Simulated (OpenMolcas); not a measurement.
## Run report: C6H8, excited-state calculation (part 1 of 2)

System: C6H8 (1,3-Cyclohexadiene), multiplicity 3.
Method: CASPT2/ANO-XS-VDZ, DKH2 (OpenMolcas 26.06).

The geometry is that of the parent species in another charge or spin state. The geometry comes from this level: GFN2-xTB.

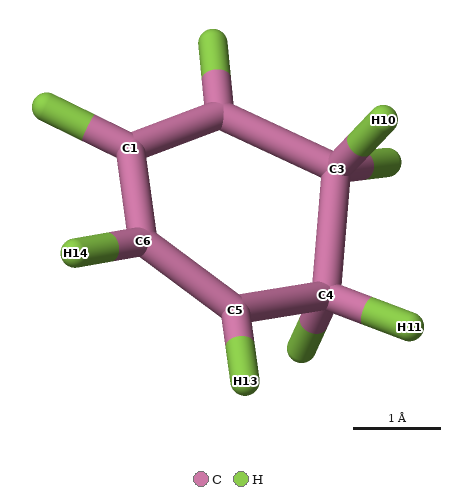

Figure 1. The structure as given in the input (stick view, seen at a tilt; atoms are numbered from 1 in the order of the input). Bond lengths as drawn: C–C 1.33 to 1.53 Å and C–H 1.08 to 1.10 Å.

Input file:
```
* C6H8 CASPT2

&GATEWAY
 Coord
 14
 angstrom
 C       -0.364190      -1.512300       0.046930
 C        0.416510      -0.958920       0.972070
 C        0.931370       0.440570       0.805000
 C       -0.058420       1.306440       0.024590
 C       -0.613210       0.567240      -1.157650
 C       -0.768780      -0.754100      -1.122970
 H       -0.706260      -2.533030       0.134280
 H        0.754040      -1.514940       1.834670
 H        1.135900       0.891500       1.777640
 H        1.884570       0.389910       0.263040
 H        0.425850       2.230670      -0.295350
 H       -0.897070       1.586520       0.675050
 H       -0.935990       1.153370      -2.005700
 H       -1.204300      -1.292960      -1.951610
 Basis=ANO-XS-VDZ
 Group=NoSym

&SEWARD
 Relativistic=R02E00

&RASSCF
 FileOrb=$CurrDir/step2.RasOrb
 Spin=3
 Nactel=10 0 0
 Inactive=17
 Ras2=10
 OrbListing=Nothing
 OrbAppear=Compact

&CASPT2
 Imaginary=0.2

&RASSI
 NrOfJobIphs=1 all
 IphNames
 JOBMIX
 EJob
```

Command:
```bash
export MOLCAS_MEM=1860
pymolcas step4.input > step4.log
```

Output:
```
--- Start Module: gateway ---

                                              &GATEWAY

                       available to each process: 1.9 GB of memory, 1 thread

++    Symmetry information:
      ---------------------

                    Character Table for C1

                             E
                    a        1  x, y, xy, Rz, z, xz, Ry, yz, Rx, I
--

++    Basis set information:
      ----------------------

      Basis set label: C.ANO-XS...3S2P.

      Electronic valence basis set:
      ------------------
      Associated Effective Charge   6.000000 au
      Associated Actual Charge      6.000000 au
      Nuclear Model: Finite nucleus - Gaussian distribution
        Gaussian exponent, Xi/bohr**(-2):  6.80775E+08

      Shell  nPrim  nBasis  Cartesian Spherical Contaminant
         s       8       3        X
         p       4       2        X

      Basis set label: H.ANO-XS...2S.

      Electronic valence basis set:
      ------------------
      Associated Effective Charge   1.000000 au
      Associated Actual Charge      1.000000 au
      Nuclear Model: Finite nucleus - Gaussian distribution
        Gaussian exponent, Xi/bohr**(-2):  2.12482E+09

      Shell  nPrim  nBasis  Cartesian Spherical Contaminant
         s       4       2        X
--

++    Molecular structure info:
      -------------------------

                    ************************************************
                    **** Cartesian Coordinates / bohr, angstrom ****
                    ************************************************

     Center  Label                x              y              z                     x              y              z
        1      C1              -0.688219      -2.857833       0.088685             -0.364190      -1.512300       0.046930
        2      C2               0.787090      -1.812096       1.836946              0.416510      -0.958920       0.972070
        3      C3               1.760034       0.832557       1.521230              0.931370       0.440570       0.805000
        4      C4              -0.110398       2.468814       0.046468             -0.058420       1.306440       0.024590
        5      C5              -1.158799       1.071928      -2.187641             -0.613210       0.567240      -1.157650
        6      C6              -1.452784      -1.425042      -2.122106             -0.768780      -0.754100      -1.122970
        7      H7              -1.334638      -4.786733       0.253752             -0.706260      -2.533030       0.134280
        8      H8               1.424929      -2.862822       3.467024              0.754040      -1.514940       1.834670
        9      H9               2.146540       1.684691       3.359253              1.135900       0.891500       1.777640
       10      H10              3.561321       0.736823       0.497074              1.884570       0.389910       0.263040
       11      H11              0.804740       4.215355      -0.558131              0.425850       2.230670      -0.295350
       12      H12             -1.695217       2.998088       1.275660             -0.897070       1.586520       0.675050
       13      H13             -1.768765       2.179553      -3.790224             -0.935990       1.153370      -2.005700
       14      H14             -2.275797      -2.443340      -3.688008             -1.204300      -1.292960      -1.951610

                    ***************************************
                    *    InterNuclear Distances / bohr    *
                    ***************************************

               1 C1            2 C2            3 C3            4 C4            5 C5            6 C6
    1 C1       0.000000
    2 C2       2.515257        0.000000
    3 C3       4.654579        2.835575        0.000000
    4 C4       5.358062        4.726255        2.889771        0.000000
    5 C5       4.565756        5.319905        4.725739        2.835786        0.000000
    6 C6       2.743181        4.565187        5.356570        4.654764        2.515072        0.000000
    7 H7       2.041019        3.982047        6.539106        7.361025        6.349428        4.118206
    8 H8       3.984796        2.041572        4.189777        6.517957        7.357523        6.448784
    9 H9       6.274312        4.048832        2.062486        4.084502        6.486045        7.257469
   10 H10      5.580943        3.998576        2.074294        4.084649        5.440544        6.055990
   11 H11      7.257912        6.485898        4.084073        2.062383        4.048694        6.273477
   12 H12      6.059271        5.441945        4.085167        2.074293        3.999036        5.582801
   13 H13      6.448936        7.357357        6.517542        4.189756        2.041363        3.984416
   14 H14      4.117720        6.348611        7.359049        6.539459        3.981947        2.041160

               7 H7            8 H8            9 H9           10 H10          11 H11          12 H12
    7 H7       0.000000
    8 H8       4.652070        0.000000
    9 H9       7.977597        4.605671        0.000000
   10 H10      7.385072        5.132467        3.330485        0.000000
   11 H11      9.288363        8.166217        4.852894        4.562059        0.000000
   12 H12      7.859883        6.991971        4.563493        5.775007        3.330812        0.000000
   13 H13      8.066682        9.396429        8.166365        6.990866        4.605849        5.132113
   14 H14      4.681319        8.066339        9.287712        7.854954        7.976470        7.388113

              13 H13          14 H14
   13 H13      0.000000
   14 H14      4.651739        0.000000

                    *******************************************
                    *    InterNuclear Distances / angstrom    *
                    *******************************************

               1 C1            2 C2            3 C3            4 C4            5 C5            6 C6
    1 C1       0.000000
    2 C2       1.331017        0.000000
    3 C3       2.463097        1.500522        0.000000
    4 C4       2.835364        2.501026        1.529201        0.000000
    5 C5       2.416094        2.815172        2.500753        1.500633        0.000000
    6 C6       1.451629        2.415793        2.834575        2.463195        1.330919        0.000000
    7 H7       1.080061        2.107208        3.460346        3.895287        3.359973        2.179261
    8 H8       2.108663        1.080353        2.217135        3.449154        3.893434        3.412549
    9 H9       3.320223        2.142550        1.091421        2.161425        3.432267        3.840487
   10 H10      2.953308        2.115955        1.097669        2.161503        2.879012        3.204692
   11 H11      3.840722        3.432190        2.161198        1.091366        2.142477        3.319781
   12 H12      3.206428        2.879753        2.161777        1.097669        2.116199        2.954291
   13 H13      3.412630        3.893346        3.448935        2.217124        1.080243        2.108462
   14 H14      2.179004        3.359541        3.894241        3.460533        2.107155        1.080135

               7 H7            8 H8            9 H9           10 H10          11 H11          12 H12
    7 H7       0.000000
    8 H8       2.461770        0.000000
    9 H9       4.221563        2.437216        0.000000
   10 H10      3.908012        2.715985        1.762417        0.000000
   11 H11      4.915190        4.321376        2.568041        2.414138        0.000000
   12 H12      4.159271        3.699991        2.414896        3.056002        1.762590        0.000000
   13 H13      4.268704        4.972376        4.321454        3.699407        2.437310        2.715797
   14 H14      2.477247        4.268523        4.914846        4.156663        4.220966        3.909621

              13 H13          14 H14
   13 H13      0.000000
   14 H14      2.461594        0.000000

                    **************************************
                    *    Valence Bond Angles / degree    *
                    **************************************
                          Atom centers                 Phi
                      2 C2       1 C1       6 C6       120.43
                      2 C2       1 C1       7 H7       121.50
                      6 C6       1 C1       7 H7       118.07
                      1 C1       2 C2       3 C3       120.77
                      1 C1       2 C2       8 H8       121.62
                      3 C3       2 C2       8 H8       117.50
                      2 C2       3 C3       4 C4       111.27
                      2 C2       3 C3       9 H9       110.51
                      2 C2       3 C3      10 H10      108.05
                      4 C4       3 C3       9 H9       110.01
                      4 C4       3 C3      10 H10      109.65
                      9 H9       3 C3      10 H10      107.24
                      3 C3       4 C4       5 C5       111.25
                      3 C3       4 C4      11 H11      109.99
                      3 C3       4 C4      12 H12      109.67
                      5 C5       4 C4      11 H11      110.50
                      5 C5       4 C4      12 H12      108.06
                     11 H11      4 C4      12 H12      107.26
                      4 C4       5 C5       6 C6       120.78
                      4 C4       5 C5      13 H13      117.50
                      6 C6       5 C5      13 H13      121.62
                      1 C1       6 C6       5 C5       120.46
                      1 C1       6 C6      14 H14      118.04
                      5 C5       6 C6      14 H14      121.50

           ***************************************************************
           *              Valence Dihedral Angles / degree               *
           ***************************************************************
                    Atom centers                       Phi1     Phi2     Theta
           6 C6       1 C1       2 C2       8 H8        120.43   121.62  -178.08
           7 H7       1 C1       2 C2       8 H8        121.50   121.62     1.26
           2 C2       1 C1       6 C6       5 C5        120.43   120.46   -14.36
           2 C2       1 C1       6 C6      14 H14       120.43   118.04   166.19
           7 H7       1 C1       6 C6      14 H14       118.07   118.04   -13.17
           3 C3       2 C2       1 C1       6 C6        120.77   120.43    -2.04
           3 C3       2 C2       1 C1       7 H7        120.77   121.50   177.31
           1 C1       2 C2       3 C3       4 C4        120.77   111.27    31.24
           1 C1       2 C2       3 C3       9 H9        120.77   110.51   153.76
           1 C1       2 C2       3 C3      10 H10       120.77   108.05   -89.19
           8 H8       2 C2       3 C3       9 H9        117.50   110.51   -30.03
           8 H8       2 C2       3 C3      10 H10       117.50   108.05    87.01
           4 C4       3 C3       2 C2       8 H8        111.27   117.50  -152.56
           2 C2       3 C3       4 C4       5 C5        111.27   111.25   -43.49
           2 C2       3 C3       4 C4      11 H11       111.27   109.99  -166.27
           2 C2       3 C3       4 C4      12 H12       111.27   109.67    76.00
           9 H9       3 C3       4 C4      11 H11       110.01   109.99    70.91
           9 H9       3 C3       4 C4      12 H12       110.01   109.67   -46.82
          10 H10      3 C3       4 C4      11 H11       109.65   109.99   -46.79
          10 H10      3 C3       4 C4      12 H12       109.65   109.67  -164.52
           5 C5       4 C4       3 C3       9 H9        111.25   110.01  -166.31
           5 C5       4 C4       3 C3      10 H10       111.25   109.65    75.99
           3 C3       4 C4       5 C5       6 C6        111.25   120.78    31.15
           3 C3       4 C4       5 C5      13 H13       111.25   117.50  -152.59
          11 H11      4 C4       5 C5      13 H13       110.50   117.50   -30.11
          12 H12      4 C4       5 C5      13 H13       108.06   117.50    86.96
           6 C6       5 C5       4 C4      11 H11       120.78   110.50   153.64
           6 C6       5 C5       4 C4      12 H12       120.78   108.06   -89.29
           4 C4       5 C5       6 C6      14 H14       120.78   121.50   177.47
          13 H13      5 C5       6 C6      14 H14       121.62   121.50     1.37
           5 C5       6 C6       1 C1       7 H7        120.46   118.07   166.27
           1 C1       6 C6       5 C5       4 C4        120.46   120.78    -1.96
           1 C1       6 C6       5 C5      13 H13       120.46   121.62  -178.06
--

            Nuclear Potential Energy            220.48636555 au

--- Stop Module: gateway /rc=_RC_ALL_IS_WELL_ ---

--- Start Module: seward ---

                                              &SEWARD

                       available to each process: 1.9 GB of memory, 1 thread

               SEWARD will generate:
                  Multipole Moment integrals up to order  2
                  Kinetic Energy integrals
                  Nuclear Attraction integrals (finite nuclei - Gaussian type)
                  One-Electron Hamiltonian integrals
                  Velocity integrals
                  Relativistic Douglas-Kroll-Hess integrals:
                    - Parametrization         : EXP
                    - DKH order of Hamiltonian: 2
                    - DKH order of Properties : 0
                         - multipole moment operators
                         - electric potential operators
                         - contact operators
                  Orbital angular momentum around ( -0.1185  -0.2364  -0.1121 )
                  Velocity quadrupole around ( -0.1185  -0.2364  -0.1121 )
                  Two-Electron Repulsion integrals

                   Integrals are discarded if absolute value <: 1.00E-14
                   Integral cutoff threshold is set to       <: 1.00E-16

            Nuclear Potential Energy            220.48636555 au

      Basis set specifications :
      Symmetry species         a
      Basis functions           70

--- Stop Module: seward /rc=_RC_ALL_IS_WELL_ ---
--- Module seward spent 1 second ---

--- Start Module: rasscf ---

                                              &RASSCF

                       available to each process: 1.9 GB of memory, 1 thread

      Header of the ONEINT file:
      --------------------------

      OrdInt status: non-squared

      Cartesian coordinates in angstrom:
      -----------------------------------------------------
      No.  Label        X            Y            Z
      -----------------------------------------------------
       1   C1        -0.36419000  -1.51230000   0.04693000
       2   C2         0.41651000  -0.95892000   0.97207000
       3   C3         0.93137000   0.44057000   0.80500000
       4   C4        -0.05842000   1.30644000   0.02459000
       5   C5        -0.61321000   0.56724000  -1.15765000
       6   C6        -0.76878000  -0.75410000  -1.12297000
       7   H7        -0.70626000  -2.53303000   0.13428000
       8   H8         0.75404000  -1.51494000   1.83467000
       9   H9         1.13590000   0.89150000   1.77764000
      10   H10        1.88457000   0.38991000   0.26304000
      11   H11        0.42585000   2.23067000  -0.29535000
      12   H12       -0.89707000   1.58652000   0.67505000
      13   H13       -0.93599000   1.15337000  -2.00570000
      14   H14       -1.20430000  -1.29296000  -1.95161000
      -----------------------------------------------------
      Nuclear repulsion energy =  220.48636555

++    Wave function specifications:
      -----------------------------

      Number of closed shell electrons          34
      Number of electrons in active shells      10
      Max number of holes in RAS1 space          0
      Max nr of electrons in RAS3 space          0
      Number of inactive orbitals               17
      Number of active orbitals                 10
      Number of secondary orbitals              43
      Spin quantum number                      1.0
      State symmetry                             1
--

++    Orbital specifications:
      -----------------------

      Symmetry species                           1
                                                 a
      Frozen orbitals                            0
      Inactive orbitals                         17
      Active orbitals                           10
      RAS1 orbitals                              0
      RAS2 orbitals                             10
      RAS3 orbitals                              0
      Secondary orbitals                        43
      Deleted orbitals                           0
      Number of basis functions                 70
--

++    CI expansion specifications:
      ----------------------------

      Number of CSFs                         29700
      Number of determinants                 44100
      Number of root(s) required                 1
      Root chosen for geometry opt.              1
      CI root used                               1

      highest root included in the CI            1
      max. size of the explicit Hamiltonian    200
--

++    Optimization specifications:
      ----------------------------

      RASSCF algorithm: Conventional
      Maximum number of macro iterations       200
      Maximum number of SX iterations          100
      Threshold for RASSCF energy            1.000E-08
      Threshold for max MO rotation          1.000E-01
      Threshold for max BLB element          1.000E-04
      Level shift parameter                  5.000E-01
      Make Quasi-Newton update
--

      The MO-coefficients are taken from the file:
      step2.RasOrb
      Title: RASSCF average (pseudo-natural) orbitals

      Total molecular charge    0.00

      ************************************************************************************************************************
      *                                            Wave function control section                                             *
      ************************************************************************************************************************

                                         RASSCF iterations: Energy and convergence statistics
                                         ----------------------------------------------------
```

Cost: the OpenMolcas run behind this (14 atoms in its input) took 19 s of wall time on one thread of Arm Neoverse V1. The host was shared, so the time is rough.
